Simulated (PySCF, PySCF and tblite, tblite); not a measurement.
# C₂H₉OPSi₂: a path driven as pyramidal inversion, and NMR exchange, part 2 of 2

PySCF and tblite. Atoms count from 0. Earlier steps stand in the parts before.

### Step 10. The path in numbers

What the job is given:

```
{"job": {"smiles": "C=CO[SiH2]P[SiH3]", "charge": 0, "mult": 1, "motion": "inversion", "what": "phosphorus", "atoms": [4], "drives": [{"terms": [["t", [11, 3, 5, 4], 0.3333333333333333], ["t", [3, 5, 11, 4], 0.3333333333333333], ["t", [5, 11, 3, 4], 0.3333333333333333]], "neg": true, "n": 8}], "study": "path", "level": {"kind": "nmr", "xc": "PBE0", "basis": "pcSseg-1"}, "fields": [250, 300, 360], "first": 0, "seed": 878, "kind": "path"}, "charge": 0, "multiplicity": 1}
C     -2.465842     0.985794     1.469246
C     -1.608310     0.531972     0.573839
O     -1.208787    -0.755023     0.534805
Si    -0.306170    -1.530917    -0.573802
P      0.888459    -0.003427    -1.685124
Si     2.405096     0.589468    -0.160651
H     -2.754590     2.019303     1.481463
H     -2.898589     0.333587     2.206714
H     -1.162588     1.173896    -0.182483
H      0.422545    -2.470927     0.270724
H     -1.178852    -2.187000    -1.548621
H      1.681406    -0.914047    -2.347761
H      3.464589     1.288868    -0.886931
H      1.736127     1.489622     0.778160
H      2.981091    -0.543179     0.570181
```

Log:

```text
stationary points (kcal/mol above the start)
  n  kind          group   xTB      DFT    lowest mode
  0  minimum      C1       0.00     0.00      31.3
  1  saddle       C1      14.99    17.83    -373.6
  2  minimum      C1       2.10    -0.69      36.2

GFN2-xTB energies: T/K, barrier G, reaction G (kcal/mol), k forward, k back (1/s)
 150.00    14.25     2.05   5.39e-09   5.28e-06
 200.00    14.24     2.05    0.00114      0.201
 250.00    14.24     2.05       1.86        115
 298.15    14.25     2.05        223   7.08e+03
 350.00    14.27     2.04   8.97e+03   1.69e+05
 400.00    14.30     2.04   1.28e+05   1.66e+06
 500.00    14.39     2.02   5.36e+06   4.09e+07

PBE0/pcSseg-1 + D3(BJ) energies: T/K, barrier G, reaction G (kcal/mol), k forward, k back (1/s)
 150.00    17.10    -0.73   3.85e-13   3.34e-14
 200.00    17.09    -0.73    8.9e-07   1.43e-07
 250.00    17.09    -0.73    0.00604    0.00139
 298.15    17.09    -0.73       1.83      0.532
 350.00    17.11    -0.74        150       51.9
 400.00    17.14    -0.75   3.58e+03    1.4e+03
 500.00    17.23    -0.76   3.06e+05   1.42e+05
```

Barriers by level (kcal/mol; entropies in cal/(mol K)). Zero-point and thermal terms come from xTB in every row. ΔG‡ leaves symmetry out; the rate counts one path; effective ΔG‡, where given, is the barrier that would give that rate by Eyring's equation alone:

```tsv
level	ΔE‡	with zero-point	ΔH‡	ΔS‡	ΔG‡ (298 K)	ΔE of reaction	k at 298 K (1/s)	effective ΔG‡
GFN2-xTB	14.99	14.30	14.21	-0.1	14.25	2.09	2.2e+02	14.25
PBE0/pcSseg-1 + D3(BJ)	17.83	17.15	17.05	-0.1	17.09	-0.69	1.8	17.09
```

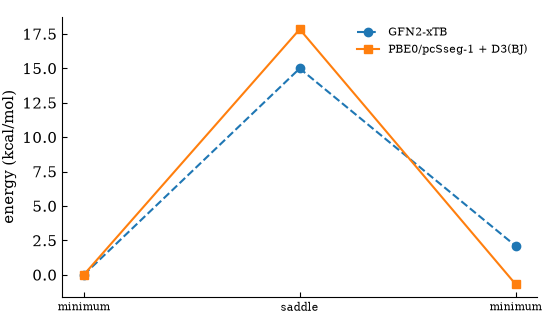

The xTB stationary points, at both levels.

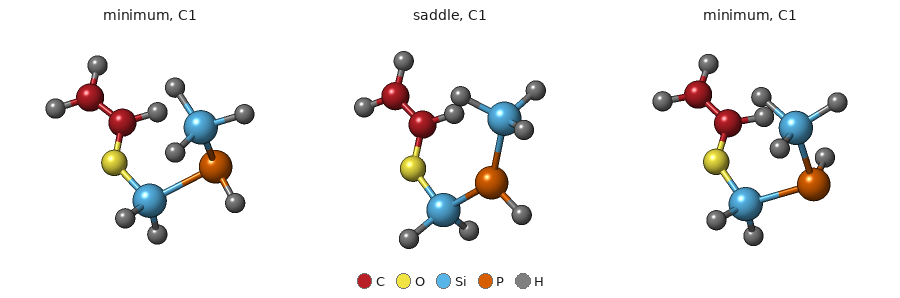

The stationary points in order.

Sites that the driver pairs across this motion, and where their lines would merge (no couplings; faster rotations or exchange between molecules can average them sooner):

```tsv
nucleus	sites: shielding (ppm)	proton frequency (MHz)	spread (Hz)	coalescence (K)	lines at 298 K
$^{29}$Si	Si3: 354.4; Si3 (end): 364.5	360	719	384	–
$^{31}$P	P4: 647.1; P4 (end): 644.6	360	371	374	–
$^{29}$Si	Si5: 431.6; Si5 (end): 436.4	360	345	373	–
$^{1}$H	H11: 31.72; H11 (end): 30.80	360	330	372	–
$^{17}$O	O2: 229.9; O2 (end): 223.4	360	318	371	–
$^{13}$C	C1: 35.0; C1 (end): 36.8	360	156	361	–
$^{1}$H	H9: 26.15; H9 (end): 26.42	360	98	354	–
$^{13}$C	C0: 86.9; C0 (end): 86.2	360	70	349	–
```

Rows that set an atom against itself at the end compare its shielding in the two forms.

Lines of quadrupolar nuclei are broad, so their coalescence could hardly be seen.

### Step 11. Shieldings, start: B97-D/pcSseg-1

What the job is given:

```
{"job": {"kind": "nmr", "xc": "B97-D", "basis": "pcSseg-1", "pop": false}, "charge": 0, "multiplicity": 1}
C     -2.465842     0.985794     1.469246
C     -1.608310     0.531972     0.573839
O     -1.208787    -0.755023     0.534805
Si    -0.306170    -1.530917    -0.573802
P      0.888459    -0.003427    -1.685124
Si     2.405096     0.589468    -0.160651
H     -2.754590     2.019303     1.481463
H     -2.898589     0.333587     2.206714
H     -1.162588     1.173896    -0.182483
H      0.422545    -2.470927     0.270724
H     -1.178852    -2.187000    -1.548621
H      1.681406    -0.914047    -2.347761
H      3.464589     1.288868    -0.886931
H      1.736127     1.489622     0.778160
H      2.981091    -0.543179     0.570181
```

Log:

```text
coarse grid: 13712 points
cycle   1  E = -1076.8599751022  dE =  4.802e-01  |g| = 7.804e-01  |ddm| = 3.562e+00
cycle   2  E = -1076.4913325199  dE =  3.686e-01  |g| = 1.558e+00  |ddm| = 2.413e+00
cycle   3  E = -1076.9692588746  dE = -4.779e-01  |g| = 2.307e-01  |ddm| = 1.977e+00
cycle   4  E = -1076.9773311373  dE = -8.072e-03  |g| = 1.350e-01  |ddm| = 3.267e-01
cycle   5  E = -1076.9817893774  dE = -4.458e-03  |g| = 4.583e-02  |ddm| = 1.485e-01
cycle   6  E = -1076.9823521026  dE = -5.627e-04  |g| = 1.079e-02  |ddm| = 5.483e-02
cycle   7  E = -1076.9823844773  dE = -3.237e-05  |g| = 2.219e-03  |ddm| = 1.607e-02
cycle   8  E = -1076.9823859433  dE = -1.466e-06  |g| = 6.884e-04  |ddm| = 4.568e-03
final grid: 117752 points
cycle   9  E = -1077.0208670028  dE = -7.842e-05  |g| = 8.240e-03  |ddm| = 3.905e-02
cycle  10  E = -1077.0208634161  dE =  3.587e-06  |g| = 6.916e-03  |ddm| = 1.175e-02
cycle  11  E = -1077.0208737719  dE = -1.036e-05  |g| = 2.393e-03  |ddm| = 9.040e-03
cycle  12  E = -1077.0208750706  dE = -1.299e-06  |g| = 7.622e-04  |ddm| = 2.717e-03
cycle  13  E = -1077.0208752129  dE = -1.423e-07  |g| = 9.084e-05  |ddm| = 6.819e-04
cycle  14  E = -1077.0208752150  dE = -2.037e-09  |g| = 3.354e-05  |ddm| = 1.593e-04
cycle  15  E = -1077.0208752153  dE = -3.654e-10  |g| = 6.643e-06  |ddm| = 6.416e-05
converged SCF energy = -1077.0208752153

GIAO shielding tensors (ppm)
atom      isotropic    diamagn.    paramagn.     s11        s22        s33       span
  0 C       87.872     253.638    -165.766     -9.458    116.076    156.996    166.454
  1 C       35.786     256.486    -220.700    -64.180     68.346    103.193    167.373
  2 O      217.577     398.261    -180.684    113.279    227.037    312.415    199.136
  3 Si     354.163     881.611    -527.448    297.817    351.499    413.172    115.354
  4 P      622.003     971.564    -349.561    543.756    606.221    716.032    172.276
  5 Si     424.528     881.531    -457.002    385.762    428.893    458.931     73.169
  6 H       27.546      30.118      -2.572     25.121     26.522     30.995      5.874
  7 H       27.138      30.517      -3.379     24.147     25.656     31.611      7.464
  8 H       25.207      34.147      -8.940     20.967     23.271     31.383     10.416
  9 H       26.273      30.807      -4.534     22.505     25.168     31.147      8.642
 10 H       26.134      29.476      -3.342     22.346     24.556     31.502      9.156
 11 H       31.851      31.162       0.689     26.041     28.339     41.173     15.133
 12 H       27.710      29.334      -1.625     23.964     25.464     33.702      9.738
 13 H       27.855      30.930      -3.075     24.172     26.755     32.637      8.465
 14 H       27.615      30.091      -2.476     24.037     25.581     33.226      9.189
```

Run time: 21 s. Hardware: 1 thread of Arm Neoverse V2, shared host; peak memory 0.64 GiB.

Key values: HOMO -5.70 eV, LUMO -0.91 eV; dipole 1.23 D.

### Step 12. Single-point energy, saddle of leg 1: B97-D/pcSseg-1

What the job is given:

```
{"job": {"kind": "sp", "xc": "B97-D", "basis": "pcSseg-1", "pop": false}, "charge": 0, "multiplicity": 1}
C     -2.354846     1.098622     1.311763
C     -1.465619     0.482467     0.554178
O     -1.496376    -0.843604     0.327935
Si    -0.630120    -1.769202    -0.686649
P      1.329681    -0.815343    -0.972953
Si     2.473570     0.857632    -0.129592
H     -2.293426     2.156103     1.484092
H     -3.162459     0.559716     1.774321
H     -0.641459     1.009487     0.078438
H     -0.573752    -3.021620     0.059318
H     -1.292650    -1.858204    -1.989799
H      2.001529    -1.452891    -1.958019
H      2.211854     2.096111    -0.876059
H      2.007862     1.003502     1.248668
H      3.886211     0.497224    -0.225641
```

Log:

```text
coarse grid: 13712 points
cycle   1  E = -1076.8294655285  dE =  5.435e-01  |g| = 7.826e-01  |ddm| = 3.622e+00
cycle   2  E = -1076.4762031516  dE =  3.533e-01  |g| = 1.538e+00  |ddm| = 2.346e+00
cycle   3  E = -1076.9398993779  dE = -4.637e-01  |g| = 2.371e-01  |ddm| = 1.900e+00
cycle   4  E = -1076.9493414481  dE = -9.442e-03  |g| = 1.270e-01  |ddm| = 3.277e-01
cycle   5  E = -1076.9530722355  dE = -3.731e-03  |g| = 4.982e-02  |ddm| = 1.410e-01
cycle   6  E = -1076.9537533185  dE = -6.811e-04  |g| = 8.979e-03  |ddm| = 5.643e-02
cycle   7  E = -1076.9537742204  dE = -2.090e-05  |g| = 1.836e-03  |ddm| = 1.111e-02
cycle   8  E = -1076.9537749533  dE = -7.329e-07  |g| = 6.312e-04  |ddm| = 2.718e-03
final grid: 117752 points
cycle   9  E = -1076.9929034851  dE = -7.311e-05  |g| = 9.081e-03  |ddm| = 3.441e-02
cycle  10  E = -1076.9928954276  dE =  8.057e-06  |g| = 8.856e-03  |ddm| = 1.459e-02
cycle  11  E = -1076.9929132309  dE = -1.780e-05  |g| = 2.882e-03  |ddm| = 1.126e-02
cycle  12  E = -1076.9929146871  dE = -1.456e-06  |g| = 1.489e-03  |ddm| = 3.494e-03
cycle  13  E = -1076.9929152312  dE = -5.441e-07  |g| = 1.018e-04  |ddm| = 1.254e-03
cycle  14  E = -1076.9929152342  dE = -2.995e-09  |g| = 4.117e-05  |ddm| = 2.026e-04
cycle  15  E = -1076.9929152347  dE = -4.807e-10  |g| = 1.466e-05  |ddm| = 6.527e-05
converged SCF energy = -1076.9929152347
```

It took 15 s on 1 thread of Arm Neoverse V2, shared host; peak memory 0.47 GiB.

This run: HOMO -5.02 eV, LUMO -1.63 eV; dipole 1.14 D.

### Step 13. Shieldings, end: B97-D/pcSseg-1

What the job is given:

```
{"job": {"kind": "nmr", "xc": "B97-D", "basis": "pcSseg-1", "pop": false}, "charge": 0, "multiplicity": 1}
C     -2.279252     1.128270     1.227451
C     -1.476893     0.532055     0.364175
O     -1.106203    -0.757431     0.488520
Si    -0.252759    -1.751081    -0.480709
P      1.357400    -0.712373    -1.646586
Si     2.395599     0.430673    -0.037744
H     -2.547460     2.160583     1.108472
H     -2.685901     0.596021     2.068526
H     -1.060949     1.056441    -0.492149
H      0.304600    -2.666561     0.501266
H     -1.156778    -2.357950    -1.457999
H      0.557984     0.333923    -2.064686
H      3.156733     1.483684    -0.709972
H      1.502443     1.050775     0.946829
H      3.280541    -0.518745     0.634433
```

Log:

```text
coarse grid: 13712 points
cycle   1  E = -1076.8590096711  dE =  4.708e-01  |g| = 7.826e-01  |ddm| = 3.558e+00
cycle   2  E = -1076.4713988003  dE =  3.876e-01  |g| = 1.585e+00  |ddm| = 2.374e+00
cycle   3  E = -1076.9674425912  dE = -4.960e-01  |g| = 2.421e-01  |ddm| = 1.956e+00
cycle   4  E = -1076.9768473872  dE = -9.405e-03  |g| = 1.398e-01  |ddm| = 3.494e-01
cycle   5  E = -1076.9816328003  dE = -4.785e-03  |g| = 4.850e-02  |ddm| = 1.544e-01
cycle   6  E = -1076.9822685354  dE = -6.357e-04  |g| = 1.084e-02  |ddm| = 5.634e-02
cycle   7  E = -1076.9822998070  dE = -3.127e-05  |g| = 2.157e-03  |ddm| = 1.403e-02
cycle   8  E = -1076.9823011031  dE = -1.296e-06  |g| = 6.643e-04  |ddm| = 3.891e-03
final grid: 117752 points
cycle   9  E = -1077.0219041289  dE = -8.300e-05  |g| = 8.492e-03  |ddm| = 4.052e-02
cycle  10  E = -1077.0218997032  dE =  4.426e-06  |g| = 7.418e-03  |ddm| = 1.167e-02
cycle  11  E = -1077.0219114364  dE = -1.173e-05  |g| = 2.291e-03  |ddm| = 8.806e-03
cycle  12  E = -1077.0219127185  dE = -1.282e-06  |g| = 5.353e-04  |ddm| = 2.554e-03
cycle  13  E = -1077.0219127939  dE = -7.544e-08  |g| = 1.095e-04  |ddm| = 5.285e-04
cycle  14  E = -1077.0219127959  dE = -1.971e-09  |g| = 7.262e-05  |ddm| = 1.567e-04
cycle  15  E = -1077.0219127969  dE = -1.065e-09  |g| = 1.634e-05  |ddm| = 6.731e-05
cycle  16  E = -1077.0219127970  dE = -6.594e-11  |g| = 3.102e-06  |ddm| = 2.329e-05
converged SCF energy = -1077.0219127970

GIAO shielding tensors (ppm)
atom      isotropic    diamagn.    paramagn.     s11        s22        s33       span
  0 C       87.162     254.109    -166.947    -10.073    114.275    157.285    167.357
  1 C       37.517     255.848    -218.331    -64.020     68.938    107.634    171.653
  2 O      211.327     399.205    -187.879    118.396    204.610    310.974    192.578
  3 Si     364.280     881.738    -517.458    291.288    368.475    433.077    141.790
  4 P      620.184     971.579    -351.395    565.891    635.954    658.708     92.817
  5 Si     429.159     882.073    -452.914    401.344    423.871    462.261     60.918
  6 H       27.511      30.424      -2.913     25.181     26.498     30.855      5.673
  7 H       27.123      30.794      -3.672     24.140     25.642     31.586      7.447
  8 H       25.289      34.706      -9.418     21.874     23.513     30.480      8.606
  9 H       26.616      30.492      -3.876     22.713     25.329     31.806      9.093
 10 H       26.179      29.160      -2.982     21.641     25.153     31.741     10.100
 11 H       30.865      34.214      -3.349     26.209     27.614     38.771     12.562
 12 H       27.827      29.757      -1.930     24.237     25.459     33.785      9.548
 13 H       27.439      31.487      -4.048     22.663     27.550     32.103      9.440
 14 H       27.924      30.161      -2.237     24.688     25.404     33.679      8.991
```

Run time: 22 s. Hardware: 1 thread of Arm Neoverse V2, shared host; peak memory 0.67 GiB.

In short: HOMO -5.73 eV, LUMO -0.70 eV; dipole 0.60 D.

### Step 14. Second level: B97-D/pcSseg-1 + D3(BJ)

What the job is given:

```
{"job": {"smiles": "C=CO[SiH2]P[SiH3]", "charge": 0, "mult": 1, "motion": "inversion", "what": "phosphorus", "atoms": [4], "drives": [{"terms": [["t", [11, 3, 5, 4], 0.3333333333333333], ["t", [3, 5, 11, 4], 0.3333333333333333], ["t", [5, 11, 3, 4], 0.3333333333333333]], "neg": true, "n": 8}], "study": "path", "level": {"kind": "nmr", "xc": "B97-D", "basis": "pcSseg-1", "wide": true}, "fields": [250, 300, 360], "first": 0, "seed": 878, "kind": "pathvar"}, "charge": 0, "multiplicity": 1}
C     -2.465842     0.985794     1.469246
C     -1.608310     0.531972     0.573839
O     -1.208787    -0.755023     0.534805
Si    -0.306170    -1.530917    -0.573802
P      0.888459    -0.003427    -1.685124
Si     2.405096     0.589468    -0.160651
H     -2.754590     2.019303     1.481463
H     -2.898589     0.333587     2.206714
H     -1.162588     1.173896    -0.182483
H      0.422545    -2.470927     0.270724
H     -1.178852    -2.187000    -1.548621
H      1.681406    -0.914047    -2.347761
H      3.464589     1.288868    -0.886931
H      1.736127     1.489622     0.778160
H      2.981091    -0.543179     0.570181
```

Log:

```text
stationary points (kcal/mol above the start)
  n  kind          group   xTB      DFT    lowest mode
  0  minimum      C1       0.00     0.00      31.3
  1  saddle       C1      14.99    18.38    -373.6
  2  minimum      C1       2.10    -0.92      36.2

GFN2-xTB energies: T/K, barrier G, reaction G (kcal/mol), k forward, k back (1/s)
 150.00    14.25     2.05   5.39e-09   5.28e-06
 200.00    14.24     2.05    0.00114      0.201
 250.00    14.24     2.05       1.86        115
 298.15    14.25     2.05        223   7.08e+03
 350.00    14.27     2.04   8.97e+03   1.69e+05
 400.00    14.30     2.04   1.28e+05   1.66e+06
 500.00    14.39     2.02   5.36e+06   4.09e+07

PBE0/pcSseg-1 + D3(BJ) energies: T/K, barrier G, reaction G (kcal/mol), k forward, k back (1/s)
 150.00    17.10    -0.73   3.85e-13   3.34e-14
 200.00    17.09    -0.73    8.9e-07   1.43e-07
 250.00    17.09    -0.73    0.00604    0.00139
 298.15    17.09    -0.73       1.83      0.532
 350.00    17.11    -0.74        150       51.9
 400.00    17.14    -0.75   3.58e+03    1.4e+03
 500.00    17.23    -0.76   3.06e+05   1.42e+05

B97-D/pcSseg-1 + D3(BJ) energies: T/K, barrier G, reaction G (kcal/mol), k forward, k back (1/s)
 150.00    17.65    -0.96   6.09e-14   2.41e-15
 200.00    17.64    -0.96   2.23e-07   1.98e-08
 250.00    17.64    -0.96      0.002   0.000287
 298.15    17.64    -0.97      0.725      0.142
 350.00    17.66    -0.97       68.1       16.8
 400.00    17.69    -0.98   1.79e+03        522
 500.00    17.78    -1.00   1.76e+05   6.45e+04
```

Barriers by level (kcal/mol; entropies in cal/(mol K)). Zero-point and thermal terms come from xTB in every row. ΔG‡ leaves symmetry out; the rate counts one path; effective ΔG‡, where given, is the barrier that would give that rate by Eyring's equation alone:

```tsv
level	ΔE‡	with zero-point	ΔH‡	ΔS‡	ΔG‡ (298 K)	ΔE of reaction	k at 298 K (1/s)	effective ΔG‡
GFN2-xTB	14.99	14.30	14.21	-0.1	14.25	2.09	2.2e+02	14.25
PBE0/pcSseg-1 + D3(BJ)	17.83	17.15	17.05	-0.1	17.09	-0.69	1.8	17.09
B97-D/pcSseg-1 + D3(BJ)	18.38	17.70	17.60	-0.1	17.64	-0.92	0.72	17.64
```

### Step 15. Summary of results

The summary covers parts 1 to 2.

| quantity | value |
| --- | --- |
| barrier (PBE0/pcSseg-1 + D3(BJ)) | ΔE‡ 17.8, ΔG‡(298 K) 17.1 kcal/mol |
| barrier (GFN2-xTB) | ΔE‡ 15.0 kcal/mol |
| rate at 298 K | 1.8 s⁻¹ |
| end of the path | -0.7 kcal/mol from the start |
| stages that failed or stayed incomplete | 1 |

**Reading.** DFT puts the top 17.8 kcal/mol above the start (xTB: 15.0); the rate from the DFT barrier is 1.8 s⁻¹ at 298 K. An error of 1.4 kcal/mol changes that rate tenfold. It was not proven that each saddle links the two ends. B97-D/pcSseg-1 + D3(BJ) moves the barrier from 17.8 to 18.4 kcal/mol.
